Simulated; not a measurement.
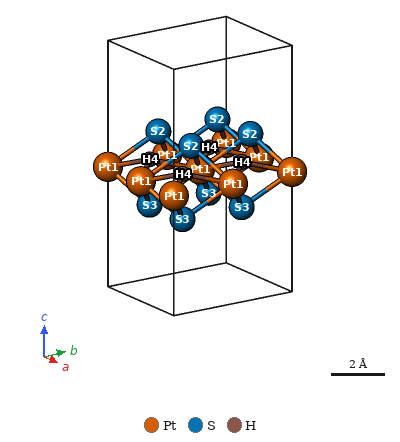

The input geometry (ball-and-stick view of the 2 × 2 repeat of the cell, with the vacuum cut short, seen slightly off an axis; atoms are numbered from 1 in the order of the input). An atom can appear more than once, as a periodic image.

# PtHS2: geometry relaxation (part 1 of 2)

- system: PtHS2 (slab, 4 atoms in the cell)
- method: DFT, PBE, dispersion d3bj, plane waves, PAW, spin-polarised

The input holds or restrains some coordinates. Forces given for the steps count only the free coordinates. Figures and captions count atoms from 1; the log counts them from 0 in places.

## The input
```yaml
crystal:
  lattice:
    - [3.5412336159, 0.0, 0.0]
    - [-1.7706168079, 3.0667982721, 0.0]
    - [0.0, 0.0, 17.9838944512]
  atoms:
    - { symbol: Pt, position: [0.0, 0.0, 0.2914800929] }
    - { symbol: S, position: [0.3333333333, 0.6666666667, 0.3605389516] }
    - { symbol: S, position: [0.6666666667, 0.3333333333, 0.2224212342] }
    - { symbol: H, position: [0.6666666667, 1.3333333333, 0.3195283775], spin: 1.0 }
basis:
  ecutwfc: 420
kpoints:
  mp_grid: { grid: [9, 9, 1] }
hamiltonian:
  xc: pbe
  dispersion: d3bj
scf:
  occupations: { method: fermi_dirac, width: 0.05 }
output:
  forces: true
  eigenvalues: true
magnetization:
  spin_polarized: true
relax:
  adjacent_minimum: "off"
  f_tol: 0.005
  max_steps: 16
  constraints: [{ sites: [0, 1, 2] }, { sites: [3], fix: xy }]
  max_displacement: 0.3
efield:
  axis: 3
  dipole_correction: true
  ramp_width: 0.04
```

Launched with:
```bash
dft run input.yaml --threads 1 --pin off --max-ram 3072MiB --backend cpu --events-out ev --progress --plain --runs-dir out
```

## What the program printed
```
Engine: dft, x86_64-unknown-linux-gnu
Pseudopotentials: kind: paw
Pseudopotential: Pt, paw, valence charge 18, recommended cutoff 420 eV (normal), Pt.paw
Pseudopotential: S, paw, valence charge 6, recommended cutoff 420 eV (normal), S.paw
Pseudopotential: H, paw, valence charge 1, recommended cutoff 420 eV (normal), H.paw
Functional definition: PBE
  parameter kappa = 0.804
  parameter beta = 0.06672455060314922
  exchange = pbe_x(kappa = kappa, mu = beta*pi^2/3)
  correlation = pbe_c(beta = beta)
Crystal: 4 atoms, lattice volume = 195.310 Å³
Basis set: ecut = 420 eV, 3775 PW (Γ), exchange–correlation on 48×48×250 points (8 copies of the dense FFT grid, shifted against one another)
Bands: 20, of which v1, the nominal top of the filled ones, is band 16 counted from 1 (15 counted from 0)
Symmetry: 6 space group operations
k-points: 12 of 81 (time reversal used)
Non-local potential: Pt, projectors of the file, l = 0: 3, l = 1: 2, l = 2: 2, l = 3: 1
Non-local potential: S, projectors of the file, l = 0: 2, l = 1: 2, l = 2: 2
Non-local potential: H, projectors of the file, l = 0: 2, l = 1: 1
PAW form: soft (Blöchl's): semilocal exchange-correlation on the pseudo side does not see the compensation charge
PAW one-centre angular grid: Pt, 590 points (default); XC on 64 Gauss nodes
PAW one-centre angular grid: S, 110 points (default); XC on 64 Gauss nodes
PAW one-centre angular grid: H, 110 points (default); XC on 64 Gauss nodes
Initial density: superposition of atomic densities (neutral atoms: chi_scale 0, normalization atom)
Starting moments: Σ|m| = 1 μB on 1 of 4 sites
Initial wavefunctions: pseudopotential atomic-orbital guess
Functional: x = pbe(κ = 0.804, μ = 0.2195149727645171), c = pbe(β = 0.06672455060314922)
SCF iter   1: F=—  HF=-14343.047515 eV  |F-HF|=—  |Δ(HF+E_count)|=         —  Δρ=2.72e-2 (↑2.62e-2 ↓2.72e-2)  dr2=6.25e0  dr2_m=1.35e-1  M=0.328 μB ∫|m|=0.390 μB  β_m=0.30  ethr=3.10e-3  p=-0.000 e·Å  D=-8.06e-7 V/Å  ΔV_dip=0.00 eV  dr2_dipole=2.66e-3  V_vac-E_F(+/−)=4.09/4.09 eV  ⟨swp⟩=9.4  Hψ=3150  notcnv=0
efield: sawtooth ramp at fractional position 0.7715 (placed from the atoms, in the widest stretch of the axis that holds none; the zero of the levels goes with the place), width 0.0400; the density the first Hamiltonian is built on has a dipole p = -0.000 e·Å; the dipole correction subtracts the counter field D = -8.06e-7 V/Å, which shifts the + side's vacuum level by +0.00 eV against the − side's; the planar-averaged density in the ramp window peaks in size at 2.3e-6 e/Å³
preconditioner: auto → LDOS  [metal: Δε(μ)=0.038 eV  Ē_g=9.521 eV  σ=0.050 eV  W_gap=0.18  n_scr=10 (ndim 8)  ℏωp=12.7 eV  f_vac=0.666  D(μ)=2.59/eV (n_scr^D=8)]
spin=Collinear: LDOS preconditioning applied to the charge; magnetization (m = ρ↑ − ρ↓) channel mixes plain (no charge-response kernel on spin).
SCF iter   2: F=—  HF=-14342.772524 eV  |F-HF|=—  |Δ(HF+E_count)|=   2.75e-1  Δρ=2.13e-2 (↑2.05e-2 ↓2.13e-2)  dr2=3.88e0  dr2_m=1.01e-1  M=0.226 μB ∫|m|=0.315 μB  β_m=0.30  ethr=3.10e-3  p=-0.003 e·Å  D=-2.50e-3 V/Å  ΔV_dip=0.04 eV  dr2_dipole=2.34e-3  V_vac-E_F(+/−)=4.16/4.11 eV  ⟨swp⟩=2.5  Hψ=903  notcnv=0  κ⁻¹=1.0e0(r=1)
SCF iter   3: F=—  HF=-14342.206722 eV  |F-HF|=—  |Δ(HF+E_count)|=   5.66e-1  Δρ=8.55e-3 (↑8.39e-3 ↓8.55e-3)  dr2=2.21e-1  dr2_m=6.68e-2  M=0.224 μB ∫|m|=0.260 μB  β_m=0.30  ethr=3.10e-3  p=-0.014 e·Å  D=-1.29e-2 V/Å  ΔV_dip=0.23 eV  dr2_dipole=2.80e-6  V_vac-E_F(+/−)=4.36/4.13 eV  ⟨swp⟩=3.3  Hψ=1005  notcnv=0  κ⁻¹=2.6e-3(r=2)
SCF iter   4: F=—  HF=-14342.267268 eV  |F-HF|=—  |Δ(HF+E_count)|=   6.05e-2  Δρ=6.72e-3 (↑5.38e-3 ↓6.72e-3)  dr2=9.02e-2  dr2_m=4.66e-2  M=0.171 μB ∫|m|=0.211 μB  β_m=0.30  ethr=7.14e-4  p=-0.015 e·Å  D=-1.43e-2 V/Å  ΔV_dip=0.26 eV  dr2_dipole=5.03e-4  V_vac-E_F(+/−)=4.52/4.26 eV  ⟨swp⟩=3.1  Hψ=1028  notcnv=0  κ⁻¹=2.6e-3(r=3)
SCF iter   5: F=—  HF=-14342.324358 eV  |F-HF|=—  |Δ(HF+E_count)|=   5.71e-2  Δρ=5.36e-3 (↑3.76e-3 ↓5.36e-3)  dr2=3.16e-2  dr2_m=3.26e-2  M=0.133 μB ∫|m|=0.172 μB  β_m=0.30  ethr=2.91e-4  p=-0.018 e·Å  D=-1.71e-2 V/Å  ΔV_dip=0.31 eV  dr2_dipole=1.25e-3  V_vac-E_F(+/−)=4.70/4.40 eV  ⟨swp⟩=4.0  Hψ=962  notcnv=0  κ⁻¹=1.6e-4(r=4)
SCF iter   6: F=—  HF=-14342.351295 eV  |F-HF|=—  |Δ(HF+E_count)|=   2.69e-2  Δρ=4.14e-3 (↑3.08e-3 ↓4.14e-3)  dr2=8.09e-3  dr2_m=2.23e-2  M=0.106 μB ∫|m|=0.141 μB  β_m=0.30  ethr=1.02e-4  p=-0.020 e·Å  D=-1.83e-2 V/Å  ΔV_dip=0.33 eV  dr2_dipole=4.52e-4  V_vac-E_F(+/−)=4.75/4.42 eV  ⟨swp⟩=2.6  Hψ=850  notcnv=0  κ⁻¹=4.4e-5(r=5)
SCF iter   7: F=—  HF=-14342.371533 eV  |F-HF|=—  |Δ(HF+E_count)|=   2.02e-2  Δρ=3.54e-3 (↑2.60e-3 ↓3.54e-3)  dr2=1.05e-2  dr2_m=1.53e-2  M=0.083 μB ∫|m|=0.116 μB  β_m=0.30  ethr=2.61e-5  p=-0.019 e·Å  D=-1.79e-2 V/Å  ΔV_dip=0.32 eV  dr2_dipole=3.21e-4  V_vac-E_F(+/−)=4.77/4.45 eV  ⟨swp⟩=2.4  Hψ=908  notcnv=0  κ⁻¹=9.7e-6(r=6)
SCF iter   8: F=—  HF=-14342.382612 eV  |F-HF|=—  |Δ(HF+E_count)|=   1.11e-2  Δρ=2.48e-3 (↑2.37e-3 ↓2.48e-3)  dr2=7.85e-4  dr2_m=1.03e-2  M=0.069 μB ∫|m|=0.097 μB  β_m=0.46  ethr=2.61e-5  p=-0.020 e·Å  D=-1.85e-2 V/Å  ΔV_dip=0.33 eV  dr2_dipole=8.37e-6  V_vac-E_F(+/−)=4.78/4.45 eV  ⟨swp⟩=2.7  Hψ=978  notcnv=0
Mixer restart at iter 8: flushing history
spin-set hold released at iteration 8 (site moments contracting): the magnetisation degrees of freedom join the quasi-Newton model from the next iteration; the mixer history was flushed
SCF iter   9: F=—  HF=-14342.394040 eV  |F-HF|=—  |Δ(HF+E_count)|=   1.14e-2  Δρ=1.86e-3 (↑1.62e-3 ↓1.86e-3)  dr2=4.03e-4  dr2_m=5.35e-3  M=0.049 μB ∫|m|=0.072 μB  β_m=0.65  ethr=2.53e-6  p=-0.020 e·Å  D=-1.85e-2 V/Å  ΔV_dip=0.33 eV  dr2_dipole=1.01e-6  V_vac-E_F(+/−)=4.78/4.45 eV  ⟨swp⟩=3.2  Hψ=1007  notcnv=0
density mixer auto → msr1: a metal under ldos (density of states about μ 0.95 of a free-electron gas's, 10 screened modes)
SCF iter  10: F=—  HF=-14342.406586 eV  |F-HF|=—  |Δ(HF+E_count)|=   1.25e-2  Δρ=2.09e-4 (↑1.45e-4 ↓2.09e-4)  dr2=7.02e-5  dr2_m=4.49e-5  M=0.003 μB ∫|m|=0.010 μB  β_m=0.71  ethr=1.30e-6  p=-0.019 e·Å  D=-1.77e-2 V/Å  ΔV_dip=0.32 eV  dr2_dipole=1.66e-6  V_vac-E_F(+/−)=4.78/4.46 eV  ⟨swp⟩=3.7  Hψ=1224  notcnv=0
SCF iter  11: F=—  HF=-14342.406764 eV  |F-HF|=—  |Δ(HF+E_count)|=   1.79e-4  Δρ=8.96e-5 (↑5.78e-5 ↓8.96e-5)  dr2=1.99e-5  dr2_m=6.44e-6  M=0.001 μB ∫|m|=0.003 μB  β_m=0.74  ethr=2.26e-7  p=-0.019 e·Å  D=-1.75e-2 V/Å  ΔV_dip=0.31 eV  dr2_dipole=2.74e-7  V_vac-E_F(+/−)=4.78/4.47 eV  ⟨swp⟩=2.9  Hψ=1048  notcnv=0
SCF iter  12: F=—  HF=-14342.406783 eV  |F-HF|=—  |Δ(HF+E_count)|=   1.87e-5  Δρ=2.60e-5 (↑2.34e-5 ↓2.60e-5)  dr2=2.20e-6  dr2_m=7.23e-7  M=0.000 μB ∫|m|=0.001 μB  β_m=0.76  ethr=6.41e-8  p=-0.019 e·Å  D=-1.74e-2 V/Å  ΔV_dip=0.31 eV  dr2_dipole=9.52e-9  V_vac-E_F(+/−)=4.78/4.47 eV  ⟨swp⟩=2.0  Hψ=760  notcnv=0
SCF iter  13: F=—  HF=-14342.406785 eV  |F-HF|=—  |Δ(HF+E_count)|=   2.38e-6  Δρ=6.03e-6 (↑5.54e-6 ↓6.03e-6)  dr2=1.90e-7  dr2_m=3.45e-8  M=0.000 μB ∫|m|=0.000 μB  β_m=0.84  ethr=2.02e-9  p=-0.019 e·Å  D=-1.73e-2 V/Å  ΔV_dip=0.31 eV  dr2_dipole=1.66e-8  V_vac-E_F(+/−)=4.78/4.47 eV  ⟨swp⟩=10.1  Hψ=2644  notcnv=0
SCF iter  14: F=—  HF=-14342.406786 eV  |F-HF|=—  |Δ(HF+E_count)|=   3.23e-7  Δρ=1.97e-6 (↑1.97e-6 ↓1.95e-6)  dr2=2.94e-8  dr2_m=3.17e-9  M=0.000 μB ∫|m|=0.000 μB  β_m=0.85  ethr=6.12e-10  p=-0.019 e·Å  D=-1.73e-2 V/Å  ΔV_dip=0.31 eV  dr2_dipole=4.91e-12  V_vac-E_F(+/−)=4.78/4.47 eV  ⟨swp⟩=6.8  Hψ=1841  notcnv=0
SCF iter  15: F=-14342.406786 eV  HF=-14342.406786 eV  |F-HF|=5.13e-9  |Δ(HF+E_count)|=   5.29e-8  Δρ=5.46e-7 (↑4.19e-7 ↓5.46e-7)  dr2=3.80e-9  dr2_m=1.35e-10  M=-0.000 μB ∫|m|=0.000 μB  ethr=9.49e-11  p=-0.019 e·Å  D=-1.73e-2 V/Å  ΔV_dip=0.31 eV  dr2_dipole=7.58e-10  V_vac-E_F(+/−)=4.78/4.47 eV  ⟨swp⟩=4.7  Hψ=1508  notcnv=0
WARN: the starting moments were not kept: the SCF closed with an absolute magnetisation of 1.2e-5 μB, where they sum to 1 μB in size (1 site). That is at most 0.1 of that sum. Measured as dr2_m measures the in/out step, that magnetisation stands 2.5e-11 eV from none, at or under the dr2_threshold of 6.2e-7 eV: it is no larger than a step whose dr2_m would equal this threshold. The system may hold no moment; this SCF shows only that its start led to no more than that. To try another start: raise the starting moments (crystal.atoms[].spin, magnetization.per_species, magnetization.initial_magnetization, or on a non-collinear deck that types none of these the spinor_matrix: blocks that start its atoms; where the total moment is fixed, keep their sum and leave initial_magnetization as it is; typed ones take the place of any that the run laid by itself, positive ones on a crystal's lanthanoids without a Hubbard term where scf.initial_density.shell_occupations: [] is typed) or, if the notice of its spin-set hold's release reads "site moments contracting" or "site moments show no strong build", lengthen the hold (scf.mixing.spin_hold: { on: { confirm: 4 } }). Each may lead to a state that holds a moment. A second SCF, from the converged charge density, with the starting moments and any scf.initial_density.shell_occupations laid on it anew, would have followed, and was not run: the deck does not ask for one (magnetization.retry_lost_moments is false, the default). To let it run, set magnetization.retry_lost_moments: true and run the deck again, where that key's refused combinations let it; where memory then withholds it, that run's warning says so.
SCF 1 converged in 15 iterations: F = -14342.406786 eV  dr2 = 3.80e-9
  greatest PAW one-centre occupation: 1.000 electrons in one spin orbital (limit 2), on the Pt atom at site 0 (counted from 0), in its partial waves of l = 0
relax step   1: F+E_penalty+E_count = -14342.40678587 eV  Δ(F+E_penalty+E_count) = +0.000e0 eV  max|allowed force component| = 1.094e-1 eV/Å  Δτ_max = 0.0000 Å  (15 SCF iters, dr2 threshold 6.25e-7 eV, accepted)
Initial density: handed on by an earlier stage of this run
Starting moments: Σ|m| = 1 μB on 1 of 4 sites; this step starts from the density that it was given
Initial wavefunctions: those handed on with the density
iter 1 solved again at ethr=1.38e-6 eV; its pass at ethr=3.10e-3 eV (dr2=4.27e-4 eV) is discarded
SCF iter   1: F=—  HF=-14342.407769 eV  |F-HF|=—  |Δ(HF+E_count)|=         —  Δρ=4.80e-4 (↑3.38e-4 ↓4.80e-4)  dr2=4.32e-4  dr2_m=2.51e-4  M=-0.004 μB ∫|m|=0.007 μB  β_m=0.30  ethr=1.38e-6  p=-0.019 e·Å  D=-1.73e-2 V/Å  ΔV_dip=0.31 eV  dr2_dipole=7.62e-5  V_vac-E_F(+/−)=4.77/4.46 eV  ⟨swp⟩=2.1  Hψ=1769  notcnv=0
efield: sawtooth ramp at fractional position 0.7715 (handed on by an earlier solve), width 0.0400; the density the first Hamiltonian is built on has a dipole p = -0.019 e·Å; the dipole correction subtracts the counter field D = -1.73e-2 V/Å, which shifts the + side's vacuum level by +0.31 eV against the − side's; the planar-averaged density in the ramp window peaks in size at 2.5e-6 e/Å³
preconditioner: auto → LDOS  [metal: Δε(μ)=0.088 eV  Ē_g=9.533 eV  σ=0.050 eV  W_gap=0.41  n_scr=10 (ndim 8)  ℏωp=12.7 eV  f_vac=0.672  D(μ)=2.07/eV (n_scr^D=6)]
spin=Collinear: LDOS preconditioning applied to the charge; magnetization (m = ρ↑ − ρ↓) channel mixes plain (no charge-response kernel on spin).
SCF iter   2: F=—  HF=-14342.408041 eV  |F-HF|=—  |Δ(HF+E_count)|=   2.71e-4  Δρ=3.46e-4 (↑2.49e-4 ↓3.46e-4)  dr2=1.51e-4  dr2_m=1.38e-4  M=-0.003 μB ∫|m|=0.006 μB  β_m=0.61  ethr=1.38e-6  p=-0.019 e·Å  D=-1.78e-2 V/Å  ΔV_dip=0.32 eV  dr2_dipole=2.42e-5  V_vac-E_F(+/−)=4.78/4.46 eV  ⟨swp⟩=1.9  Hψ=554  notcnv=0
density mixer auto → msr1: a metal under ldos (density of states about μ 0.96 of a free-electron gas's, 10 screened modes)
SCF iter   3: F=—  HF=-14342.408408 eV  |F-HF|=—  |Δ(HF+E_count)|=   3.67e-4  Δρ=7.65e-5 (↑5.45e-5 ↓7.65e-5)  dr2=4.21e-6  dr2_m=7.11e-6  M=-0.002 μB ∫|m|=0.003 μB  β_m=0.72  ethr=4.87e-7  p=-0.020 e·Å  D=-1.88e-2 V/Å  ΔV_dip=0.34 eV  dr2_dipole=3.13e-7  V_vac-E_F(+/−)=4.78/4.44 eV  ⟨swp⟩=2.1  Hψ=764  notcnv=0
iter 4 did not close the SCF: its close was put off for a magnetic moment that had not settled (scf_convergence_deferred on its scf_iter line)
SCF iter   4: F=-14342.408433 eV  HF=-14342.408432 eV  |F-HF|=1.08e-6  |Δ(HF+E_count)|=   2.43e-5  Δρ=1.57e-5 (↑1.39e-5 ↓1.57e-5)  dr2=4.74e-7  dr2_m=2.98e-7  M=-0.001 μB ∫|m|=0.001 μB  β_m=0.80  ethr=2.41e-9  p=-0.021 e·Å  D=-1.90e-2 V/Å  ΔV_dip=0.34 eV  dr2_dipole=3.95e-8  V_vac-E_F(+/−)=4.78/4.44 eV  ⟨swp⟩=10.8  Hψ=2747  notcnv=0
iter 5 did not close the SCF: its close was put off for a magnetic moment that had not settled (scf_convergence_deferred on its scf_iter line)
SCF iter   5: F=-14342.408434 eV  HF=-14342.408434 eV  |F-HF|=2.47e-7  |Δ(HF+E_count)|=   1.36e-6  Δρ=7.17e-6 (↑6.93e-6 ↓7.17e-6)  dr2=1.28e-7  dr2_m=7.24e-8  M=-0.000 μB ∫|m|=0.000 μB  β_m=0.83  ethr=1.53e-9  p=-0.021 e·Å  D=-1.91e-2 V/Å  ΔV_dip=0.34 eV  dr2_dipole=3.15e-9  V_vac-E_F(+/−)=4.78/4.44 eV  ⟨swp⟩=4.5  Hψ=2153  notcnv=0
iter 6 did not close the SCF: its close was put off for a magnetic moment that had not settled (scf_convergence_deferred on its scf_iter line)
SCF iter   6: F=-14342.408434 eV  HF=-14342.408434 eV  |F-HF|=2.04e-8  |Δ(HF+E_count)|=   3.67e-7  Δρ=2.70e-6 (↑2.22e-6 ↓2.70e-6)  dr2=1.29e-8  dr2_m=8.74e-9  M=-0.000 μB ∫|m|=0.000 μB  β_m=0.86  ethr=4.12e-10  p=-0.021 e·Å  D=-1.91e-2 V/Å  ΔV_dip=0.34 eV  dr2_dipole=1.72e-10  V_vac-E_F(+/−)=4.78/4.44 eV  ⟨swp⟩=3.5  Hψ=1941  notcnv=0
iter 7 did not close the SCF: its close was put off for a magnetic moment that had not settled (scf_convergence_deferred on its scf_iter line)
SCF iter   7: F=-14342.408434 eV  HF=-14342.408434 eV  |F-HF|=6.11e-9  |Δ(HF+E_count)|=   2.79e-8  Δρ=8.94e-7 (↑8.94e-7 ↓6.36e-7)  dr2=7.69e-10  dr2_m=9.08e-10  M=-0.000 μB ∫|m|=0.000 μB  β_m=0.93  ethr=4.15e-11  p=-0.021 e·Å  D=-1.91e-2 V/Å  ΔV_dip=0.34 eV  dr2_dipole=1.61e-11  V_vac-E_F(+/−)=4.78/4.44 eV  ⟨swp⟩=1.7  Hψ=1483  notcnv=0
SCF iter   8: F=-14342.408434 eV  HF=-14342.408434 eV  |F-HF|=1.00e-10  |Δ(HF+E_count)|=   6.89e-9  Δρ=1.90e-7 (↑1.47e-7 ↓1.90e-7)  dr2=8.16e-11  dr2_m=3.69e-11  M=-0.000 μB ∫|m|=0.000 μB  ethr=2.48e-12  p=-0.021 e·Å  D=-1.91e-2 V/Å  ΔV_dip=0.34 eV  dr2_dipole=5.71e-13  V_vac-E_F(+/−)=4.78/4.44 eV  ⟨swp⟩=1.5  Hψ=1802  notcnv=0
the starting moments were not kept: the SCF closed with an absolute magnetisation of 9.5e-6 μB, where they sum to 1 μB in size (1 site). That is at most 0.1 of that sum. Measured as dr2_m measures the in/out step, that magnetisation stands 1.8e-11 eV from none, at or under the dr2_threshold of 7.5e-7 eV: it is no larger than a step whose dr2_m would equal this threshold.
SCF 2 converged in 8 iterations: F = -14342.408434 eV  dr2 = 8.16e-11
```

Time and hardware: the run behind this (4 atoms in its input) needed 2.3 min (wall time) on one thread of Intel Xeon Platinum 8259CL (Skylake/Cascade Lake), with a peak memory of 0.5 GiB. The host was shared, so the time is rough. The program was a development build.
